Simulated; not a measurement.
Molecular dynamics, with input and output: TiH3SCl3O (part 1 of 3)

TiH3SCl3O, computed with RKS B3LYP/def2-SVP.

It belongs to a series of runs on one base structure; here: dynamics from the highest image of the converged band. Figures and captions count atoms from 1; the log counts them from 0 in places.

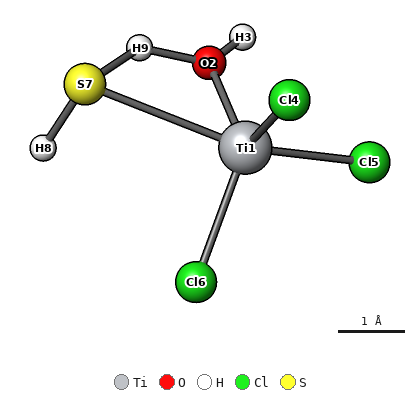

Figure 1. The starting structure (ball-and-stick view, seen at a tilt; atoms are numbered from 1 in the order of the input). Sticks mark near contacts. Bond lengths as drawn: Cl–Ti 2.18 to 2.22 Å, H–O 0.97 to 1.20 Å, H–S 1.35 to 1.64 Å, O–Ti 1.96 Å and S–Ti 2.67 Å.

Input
```yaml
crystal:
  periodic: [false, false, false]
  atoms:
    - { symbol: Ti, position_ang: [0.073137, -0.321877, -0.055678] }
    - { symbol: O, position_ang: [-0.065194, -0.301788, 1.898831] }
    - { symbol: H, position_ang: [-0.493355, 0.343298, 2.482804] }
    - { symbol: Cl, position_ang: [1.852479, 0.507842, -0.998679] }
    - { symbol: Cl, position_ang: [-1.342661, 1.389814, -0.066182] }
    - { symbol: Cl, position_ang: [-0.959918, -1.790337, -1.306006] }
    - { symbol: S, position_ang: [1.535716, -2.244725, 1.090051] }
    - { symbol: H, position_ang: [0.555872, -3.178002, 1.043846] }
    - { symbol: H, position_ang: [0.694224, -1.218326, 2.060414] }
basis:
  gaussian: { orbitals: def2-SVP }
hamiltonian:
  xc: b3lyp
md:
  timestep: 0.5
  n_steps: 188
  ensemble: nve
  temperature: 100.0
  initial_velocities: maxwell_boltzmann
  seed: 5991
```

Run on 4 threads of Arm Neoverse V2, 24 GiB of memory available, shared host.

Launched with:
```bash
dft run input.yaml --threads 4 --pin off --max-ram 5120MiB --backend cpu --events-out ev --progress --plain --runs-dir out
```

Output
```
Engine: dft, aarch64-unknown-linux-gnu
Functional definition: B3LYP
  parameter a0 = 0.2
  parameter ax = 0.72
  parameter ac = 0.81
  exchange = (1 - a0 - ax)*slater_x + ax*b88_x + a0*exact_x
  correlation = (1 - ac)*vwn_rpa_c + ac*lyp_c
1399 factors; integrals over basis functions are off by at most 2.2e-4 eV
mean field evaluation 1: about -73596.7334 eV, gradient 5.6e1 eV
mean field evaluation 2: about -73280.0887 eV, gradient 3.9e2 eV
mean field evaluation 4: about -73601.1639 eV, gradient 2.9e1 eV
mean field evaluation 8: about -73603.1665 eV, gradient 1.5e-1 eV
mean field evaluation 16: about -73603.2049 eV, gradient 2.4e-4 eV
mean field -73603.20494420 eV, -2704.8678916553 hartree, gradient 8.1e-5 eV, S^2 0.000000; 0 other end points of the search recorded, 0 dependent functions left out
the calculation of the forces begins
reference -73603.20531588 eV, -2704.8679053140 hartree; 50, 50 occupied and 82, 82 virtual orbitals, 1399 factors
md step     0: t =     0.00 fs  T =   100.0 K  F+E_penalty+E_count = -73603.20494420 eV  E_kin = 0.090482 eV  conserved = -73603.11446220 eV  (32 SCF iters)
these checks for a lower state are left out or cut short: starts, cluster_reference, orbital_swaps, neighbouring_geometries, increment
1399 factors; integrals over basis functions are off by at most 2.2e-4 eV
mean field -73603.20256805 eV, -2704.8678043332 hartree, gradient 2.3e-5 eV, S^2 0.000000; 0 other end points of the search recorded, 0 dependent functions left out
the calculation of the forces begins
reference -73603.20293972 eV, -2704.8678179920 hartree; 50, 50 occupied and 82, 82 virtual orbitals, 1399 factors
md step     1: t =     0.50 fs  T =    97.4 K  F+E_penalty+E_count = -73603.20256805 eV  E_kin = 0.088157 eV  conserved = -73603.11441130 eV  (36 SCF iters)
[... from here on the SCF iterations and repeated set-up lines of each step are left out, up to the last step ...]
md step     2: t =     1.00 fs  T =    90.9 K  F+E_penalty+E_count = -73603.19652933 eV  E_kin = 0.082265 eV  conserved = -73603.11426407 eV  (37 SCF iters)
md step     3: t =     1.50 fs  T =    82.9 K  F+E_penalty+E_count = -73603.18912463 eV  E_kin = 0.075036 eV  conserved = -73603.11408850 eV  (31 SCF iters)
md step     4: t =     2.00 fs  T =    76.4 K  F+E_penalty+E_count = -73603.18306159 eV  E_kin = 0.069086 eV  conserved = -73603.11397599 eV  (29 SCF iters)
md step     5: t =     2.50 fs  T =    73.0 K  F+E_penalty+E_count = -73603.18007651 eV  E_kin = 0.066095 eV  conserved = -73603.11398198 eV  (30 SCF iters)
md step     6: t =     3.00 fs  T =    73.0 K  F+E_penalty+E_count = -73603.18009672 eV  E_kin = 0.066008 eV  conserved = -73603.11408838 eV  (29 SCF iters)
md step     7: t =     3.50 fs  T =    74.4 K  F+E_penalty+E_count = -73603.18150388 eV  E_kin = 0.067283 eV  conserved = -73603.11422069 eV  (29 SCF iters)
md step     8: t =     4.00 fs  T =    75.1 K  F+E_penalty+E_count = -73603.18224902 eV  E_kin = 0.067945 eV  conserved = -73603.11430358 eV  (30 SCF iters)
md step     9: t =     4.50 fs  T =    73.7 K  F+E_penalty+E_count = -73603.18100747 eV  E_kin = 0.066703 eV  conserved = -73603.11430429 eV  (37 SCF iters)
md step    10: t =     5.00 fs  T =    70.1 K  F+E_penalty+E_count = -73603.17770904 eV  E_kin = 0.063470 eV  conserved = -73603.11423885 eV  (29 SCF iters)
md step    11: t =     5.50 fs  T =    65.4 K  F+E_penalty+E_count = -73603.17332936 eV  E_kin = 0.059180 eV  conserved = -73603.11414910 eV  (29 SCF iters)
md step    12: t =     6.00 fs  T =    61.0 K  F+E_penalty+E_count = -73603.16925627 eV  E_kin = 0.055179 eV  conserved = -73603.11407710 eV  (30 SCF iters)
md step    13: t =     6.50 fs  T =    58.1 K  F+E_penalty+E_count = -73603.16662148 eV  E_kin = 0.052571 eV  conserved = -73603.11405076 eV  (30 SCF iters)
md step    14: t =     7.00 fs  T =    57.2 K  F+E_penalty+E_count = -73603.16584982 eV  E_kin = 0.051772 eV  conserved = -73603.11407780 eV  (30 SCF iters)
md step    15: t =     7.50 fs  T =    57.9 K  F+E_penalty+E_count = -73603.16652897 eV  E_kin = 0.052383 eV  conserved = -73603.11414630 eV  (30 SCF iters)
md step    16: t =     8.00 fs  T =    59.0 K  F+E_penalty+E_count = -73603.16760340 eV  E_kin = 0.053377 eV  conserved = -73603.11422651 eV  (30 SCF iters)
md step    17: t =     8.50 fs  T =    59.2 K  F+E_penalty+E_count = -73603.16784933 eV  E_kin = 0.053571 eV  conserved = -73603.11427869 eV  (30 SCF iters)
md step    18: t =     9.00 fs  T =    57.7 K  F+E_penalty+E_count = -73603.16650700 eV  E_kin = 0.052241 eV  conserved = -73603.11426639 eV  (30 SCF iters)
md step    19: t =     9.50 fs  T =    54.9 K  F+E_penalty+E_count = -73603.16383201 eV  E_kin = 0.049652 eV  conserved = -73603.11417970 eV  (31 SCF iters)
md step    20: t =    10.00 fs  T =    52.1 K  F+E_penalty+E_count = -73603.16121490 eV  E_kin = 0.047161 eV  conserved = -73603.11405404 eV  (34 SCF iters)
md step    21: t =    10.50 fs  T =    51.6 K  F+E_penalty+E_count = -73603.16060860 eV  E_kin = 0.046646 eV  conserved = -73603.11396237 eV  (29 SCF iters)
md step    22: t =    11.00 fs  T =    54.6 K  F+E_penalty+E_count = -73603.16340998 eV  E_kin = 0.049438 eV  conserved = -73603.11397172 eV  (30 SCF iters)
md step    23: t =    11.50 fs  T =    61.2 K  F+E_penalty+E_count = -73603.16945572 eV  E_kin = 0.055364 eV  conserved = -73603.11409151 eV  (30 SCF iters)
md step    24: t =    12.00 fs  T =    69.2 K  F+E_penalty+E_count = -73603.17688903 eV  E_kin = 0.062628 eV  conserved = -73603.11426061 eV  (31 SCF iters)
md step    25: t =    12.50 fs  T =    75.9 K  F+E_penalty+E_count = -73603.18307692 eV  E_kin = 0.068687 eV  conserved = -73603.11439006 eV  (37 SCF iters)
md step    26: t =    13.00 fs  T =    79.1 K  F+E_penalty+E_count = -73603.18596941 eV  E_kin = 0.071551 eV  conserved = -73603.11441848 eV  (37 SCF iters)
md step    27: t =    13.50 fs  T =    78.2 K  F+E_penalty+E_count = -73603.18505485 eV  E_kin = 0.070713 eV  conserved = -73603.11434188 eV  (37 SCF iters)
md step    28: t =    14.00 fs  T =    74.3 K  F+E_penalty+E_count = -73603.18146113 eV  E_kin = 0.067260 eV  conserved = -73603.11420148 eV  (37 SCF iters)
md step    29: t =    14.50 fs  T =    69.9 K  F+E_penalty+E_count = -73603.17734051 eV  E_kin = 0.063285 eV  conserved = -73603.11405599 eV  (30 SCF iters)
md step    30: t =    15.00 fs  T =    67.4 K  F+E_penalty+E_count = -73603.17495805 eV  E_kin = 0.061002 eV  conserved = -73603.11395639 eV  (30 SCF iters)
md step    31: t =    15.50 fs  T =    68.5 K  F+E_penalty+E_count = -73603.17587802 eV  E_kin = 0.061945 eV  conserved = -73603.11393269 eV  (30 SCF iters)
md step    32: t =    16.00 fs  T =    73.5 K  F+E_penalty+E_count = -73603.18047732 eV  E_kin = 0.066488 eV  conserved = -73603.11398907 eV  (31 SCF iters)
md step    33: t =    16.50 fs  T =    81.5 K  F+E_penalty+E_count = -73603.18787697 eV  E_kin = 0.073773 eV  conserved = -73603.11410362 eV  (37 SCF iters)
md step    34: t =    17.00 fs  T =    90.7 K  F+E_penalty+E_count = -73603.19629833 eV  E_kin = 0.082066 eV  conserved = -73603.11423228 eV  (37 SCF iters)
md step    35: t =    17.50 fs  T =    98.9 K  F+E_penalty+E_count = -73603.20377097 eV  E_kin = 0.089451 eV  conserved = -73603.11431964 eV  (37 SCF iters)
md step    36: t =    18.00 fs  T =   104.6 K  F+E_penalty+E_count = -73603.20899624 eV  E_kin = 0.094674 eV  conserved = -73603.11432213 eV  (37 SCF iters)
md step    37: t =    18.50 fs  T =   108.1 K  F+E_penalty+E_count = -73603.21200527 eV  E_kin = 0.097769 eV  conserved = -73603.11423600 eV  (37 SCF iters)
md step    38: t =    19.00 fs  T =   110.6 K  F+E_penalty+E_count = -73603.21419235 eV  E_kin = 0.100081 eV  conserved = -73603.11411094 eV  (37 SCF iters)
md step    39: t =    19.50 fs  T =   114.4 K  F+E_penalty+E_count = -73603.21753905 eV  E_kin = 0.103510 eV  conserved = -73603.11402874 eV  (37 SCF iters)
md step    40: t =    20.00 fs  T =   120.8 K  F+E_penalty+E_count = -73603.22337945 eV  E_kin = 0.109330 eV  conserved = -73603.11404947 eV  (33 SCF iters)
md step    41: t =    20.50 fs  T =   129.7 K  F+E_penalty+E_count = -73603.23150711 eV  E_kin = 0.117341 eV  conserved = -73603.11416609 eV  (37 SCF iters)
md step    42: t =    21.00 fs  T =   139.2 K  F+E_penalty+E_count = -73603.24027512 eV  E_kin = 0.125964 eV  conserved = -73603.11431159 eV  (37 SCF iters)
md step    43: t =    21.50 fs  T =   147.2 K  F+E_penalty+E_count = -73603.24760057 eV  E_kin = 0.133194 eV  conserved = -73603.11440693 eV  (36 SCF iters)
md step    44: t =    22.00 fs  T =   152.2 K  F+E_penalty+E_count = -73603.25215992 eV  E_kin = 0.137751 eV  conserved = -73603.11440847 eV  (36 SCF iters)
md step    45: t =    22.50 fs  T =   154.4 K  F+E_penalty+E_count = -73603.25406256 eV  E_kin = 0.139740 eV  conserved = -73603.11432272 eV  (37 SCF iters)
md step    46: t =    23.00 fs  T =   155.3 K  F+E_penalty+E_count = -73603.25475389 eV  E_kin = 0.140560 eV  conserved = -73603.11419424 eV  (37 SCF iters)
md step    47: t =    23.50 fs  T =   157.2 K  F+E_penalty+E_count = -73603.25631611 eV  E_kin = 0.142231 eV  conserved = -73603.11408497 eV  (37 SCF iters)
md step    48: t =    24.00 fs  T =   161.8 K  F+E_penalty+E_count = -73603.26049501 eV  E_kin = 0.146443 eV  conserved = -73603.11405192 eV  (37 SCF iters)
md step    49: t =    24.50 fs  T =   169.9 K  F+E_penalty+E_count = -73603.26781428 eV  E_kin = 0.153690 eV  conserved = -73603.11412469 eV  (37 SCF iters)
md step    50: t =    25.00 fs  T =   180.0 K  F+E_penalty+E_count = -73603.27714099 eV  E_kin = 0.162854 eV  conserved = -73603.11428714 eV  (37 SCF iters)
md step    51: t =    25.50 fs  T =   189.5 K  F+E_penalty+E_count = -73603.28597325 eV  E_kin = 0.171498 eV  conserved = -73603.11447500 eV  (37 SCF iters)
md step    52: t =    26.00 fs  T =   195.5 K  F+E_penalty+E_count = -73603.29145001 eV  E_kin = 0.176849 eV  conserved = -73603.11460063 eV  (37 SCF iters)
md step    53: t =    26.50 fs  T =   195.7 K  F+E_penalty+E_count = -73603.29170580 eV  E_kin = 0.177113 eV  conserved = -73603.11459249 eV  (37 SCF iters)
md step    54: t =    27.00 fs  T =   190.7 K  F+E_penalty+E_count = -73603.28695583 eV  E_kin = 0.172521 eV  conserved = -73603.11443474 eV  (37 SCF iters)
md step    55: t =    27.50 fs  T =   182.9 K  F+E_penalty+E_count = -73603.27971963 eV  E_kin = 0.165536 eV  conserved = -73603.11418323 eV  (37 SCF iters)
md step    56: t =    28.00 fs  T =   176.8 K  F+E_penalty+E_count = -73603.27393990 eV  E_kin = 0.159994 eV  conserved = -73603.11394569 eV  (38 SCF iters)
md step    57: t =    28.50 fs  T =   176.3 K  F+E_penalty+E_count = -73603.27332170 eV  E_kin = 0.159496 eV  conserved = -73603.11382581 eV  (30 SCF iters)
md step    58: t =    29.00 fs  T =   183.3 K  F+E_penalty+E_count = -73603.27974173 eV  E_kin = 0.165875 eV  conserved = -73603.11386657 eV  (30 SCF iters)
md step    59: t =    29.50 fs  T =   197.3 K  F+E_penalty+E_count = -73603.29259036 eV  E_kin = 0.178559 eV  conserved = -73603.11403112 eV  (34 SCF iters)
md step    60: t =    30.00 fs  T =   215.6 K  F+E_penalty+E_count = -73603.30930945 eV  E_kin = 0.195070 eV  conserved = -73603.11423991 eV  (37 SCF iters)
md step    61: t =    30.50 fs  T =   234.5 K  F+E_penalty+E_count = -73603.32661660 eV  E_kin = 0.212197 eV  conserved = -73603.11441925 eV  (37 SCF iters)
md step    62: t =    31.00 fs  T =   251.0 K  F+E_penalty+E_count = -73603.34167485 eV  E_kin = 0.227148 eV  conserved = -73603.11452733 eV  (37 SCF iters)
md step    63: t =    31.50 fs  T =   263.3 K  F+E_penalty+E_count = -73603.35279283 eV  E_kin = 0.238243 eV  conserved = -73603.11454984 eV  (37 SCF iters)
md step    64: t =    32.00 fs  T =   271.0 K  F+E_penalty+E_count = -73603.35967954 eV  E_kin = 0.245193 eV  conserved = -73603.11448699 eV  (37 SCF iters)
md step    65: t =    32.50 fs  T =   275.3 K  F+E_penalty+E_count = -73603.36341446 eV  E_kin = 0.249058 eV  conserved = -73603.11435600 eV  (37 SCF iters)
md step    66: t =    33.00 fs  T =   278.4 K  F+E_penalty+E_count = -73603.36612360 eV  E_kin = 0.251922 eV  conserved = -73603.11420119 eV  (37 SCF iters)
md step    67: t =    33.50 fs  T =   283.1 K  F+E_penalty+E_count = -73603.37022844 eV  E_kin = 0.256132 eV  conserved = -73603.11409646 eV  (37 SCF iters)
md step    68: t =    34.00 fs  T =   290.9 K  F+E_penalty+E_count = -73603.37729912 eV  E_kin = 0.263187 eV  conserved = -73603.11411242 eV  (37 SCF iters)
md step    69: t =    34.50 fs  T =   301.4 K  F+E_penalty+E_count = -73603.38701403 eV  E_kin = 0.272751 eV  conserved = -73603.11426326 eV  (37 SCF iters)
md step    70: t =    35.00 fs  T =   312.2 K  F+E_penalty+E_count = -73603.39699973 eV  E_kin = 0.282522 eV  conserved = -73603.11447760 eV  (37 SCF iters)
md step    71: t =    35.50 fs  T =   319.7 K  F+E_penalty+E_count = -73603.40393802 eV  E_kin = 0.289304 eV  conserved = -73603.11463373 eV  (37 SCF iters)
md step    72: t =    36.00 fs  T =   321.3 K  F+E_penalty+E_count = -73603.40539836 eV  E_kin = 0.290757 eV  conserved = -73603.11464086 eV  (37 SCF iters)
md step    73: t =    36.50 fs  T =   316.8 K  F+E_penalty+E_count = -73603.40118938 eV  E_kin = 0.286684 eV  conserved = -73603.11450552 eV  (37 SCF iters)
md step    74: t =    37.00 fs  T =   308.3 K  F+E_penalty+E_count = -73603.39327871 eV  E_kin = 0.278957 eV  conserved = -73603.11432203 eV  (37 SCF iters)
md step    75: t =    37.50 fs  T =   298.6 K  F+E_penalty+E_count = -73603.38440321 eV  E_kin = 0.270206 eV  conserved = -73603.11419740 eV  (37 SCF iters)
md step    76: t =    38.00 fs  T =   289.9 K  F+E_penalty+E_count = -73603.37647162 eV  E_kin = 0.262298 eV  conserved = -73603.11417316 eV  (37 SCF iters)
md step    77: t =    38.50 fs  T =   282.6 K  F+E_penalty+E_count = -73603.36990860 eV  E_kin = 0.255697 eV  conserved = -73603.11421159 eV  (37 SCF iters)
md step    78: t =    39.00 fs  T =   276.2 K  F+E_penalty+E_count = -73603.36417349 eV  E_kin = 0.249928 eV  conserved = -73603.11424517 eV  (33 SCF iters)
md step    79: t =    39.50 fs  T =   270.2 K  F+E_penalty+E_count = -73603.35875019 eV  E_kin = 0.244515 eV  conserved = -73603.11423478 eV  (37 SCF iters)
md step    80: t =    40.00 fs  T =   264.8 K  F+E_penalty+E_count = -73603.35376104 eV  E_kin = 0.239574 eV  conserved = -73603.11418681 eV  (37 SCF iters)
md step    81: t =    40.50 fs  T =   260.6 K  F+E_penalty+E_count = -73603.34991606 eV  E_kin = 0.235784 eV  conserved = -73603.11413242 eV  (37 SCF iters)
md step    82: t =    41.00 fs  T =   258.6 K  F+E_penalty+E_count = -73603.34806944 eV  E_kin = 0.233970 eV  conserved = -73603.11409896 eV  (37 SCF iters)
md step    83: t =    41.50 fs  T =   259.4 K  F+E_penalty+E_count = -73603.34880458 eV  E_kin = 0.234710 eV  conserved = -73603.11409443 eV  (37 SCF iters)
md step    84: t =    42.00 fs  T =   263.2 K  F+E_penalty+E_count = -73603.35227715 eV  E_kin = 0.238163 eV  conserved = -73603.11411406 eV  (37 SCF iters)
md step    85: t =    42.50 fs  T =   269.8 K  F+E_penalty+E_count = -73603.35824937 eV  E_kin = 0.244094 eV  conserved = -73603.11415499 eV  (37 SCF iters)
md step    86: t =    43.00 fs  T =   278.4 K  F+E_penalty+E_count = -73603.36611455 eV  E_kin = 0.251892 eV  conserved = -73603.11422274 eV  (37 SCF iters)
md step    87: t =    43.50 fs  T =   287.9 K  F+E_penalty+E_count = -73603.37483678 eV  E_kin = 0.260521 eV  conserved = -73603.11431553 eV  (37 SCF iters)
md step    88: t =    44.00 fs  T =   296.9 K  F+E_penalty+E_count = -73603.38302828 eV  E_kin = 0.268626 eV  conserved = -73603.11440197 eV  (36 SCF iters)
md step    89: t =    44.50 fs  T =   304.0 K  F+E_penalty+E_count = -73603.38945773 eV  E_kin = 0.275030 eV  conserved = -73603.11442736 eV  (37 SCF iters)
md step    90: t =    45.00 fs  T =   308.9 K  F+E_penalty+E_count = -73603.39384311 eV  E_kin = 0.279477 eV  conserved = -73603.11436608 eV  (37 SCF iters)
md step    91: t =    45.50 fs  T =   312.7 K  F+E_penalty+E_count = -73603.39717780 eV  E_kin = 0.282911 eV  conserved = -73603.11426634 eV  (37 SCF iters)
md step    92: t =    46.00 fs  T =   316.9 K  F+E_penalty+E_count = -73603.40098352 eV  E_kin = 0.286761 eV  conserved = -73603.11422267 eV  (37 SCF iters)
md step    93: t =    46.50 fs  T =   322.3 K  F+E_penalty+E_count = -73603.40593422 eV  E_kin = 0.291648 eV  conserved = -73603.11428578 eV  (37 SCF iters)
md step    94: t =    47.00 fs  T =   327.9 K  F+E_penalty+E_count = -73603.41111932 eV  E_kin = 0.296706 eV  conserved = -73603.11441302 eV  (37 SCF iters)
md step    95: t =    47.50 fs  T =   331.7 K  F+E_penalty+E_count = -73603.41465442 eV  E_kin = 0.300142 eV  conserved = -73603.11451231 eV  (37 SCF iters)
md step    96: t =    48.00 fs  T =   332.1 K  F+E_penalty+E_count = -73603.41502968 eV  E_kin = 0.300506 eV  conserved = -73603.11452322 eV  (33 SCF iters)
md step    97: t =    48.50 fs  T =   328.9 K  F+E_penalty+E_count = -73603.41203223 eV  E_kin = 0.297579 eV  conserved = -73603.11445290 eV  (37 SCF iters)
md step    98: t =    49.00 fs  T =   323.1 K  F+E_penalty+E_count = -73603.40668243 eV  E_kin = 0.292330 eV  conserved = -73603.11435265 eV  (37 SCF iters)
md step    99: t =    49.50 fs  T =   316.3 K  F+E_penalty+E_count = -73603.40048432 eV  E_kin = 0.286208 eV  conserved = -73603.11427634 eV  (37 SCF iters)
md step   100: t =    50.00 fs  T =   309.9 K  F+E_penalty+E_count = -73603.39461819 eV  E_kin = 0.280370 eV  conserved = -73603.11424826 eV  (37 SCF iters)
md step   101: t =    50.50 fs  T =   304.2 K  F+E_penalty+E_count = -73603.38954087 eV  E_kin = 0.275279 eV  conserved = -73603.11426171 eV  (37 SCF iters)
```

Timing: the B3LYP/def2-SVP dynamics run behind this (9 atoms in its input) took 12 min of wall time on 4 threads of Arm Neoverse V2. The machine was shared, and the program was a development build.
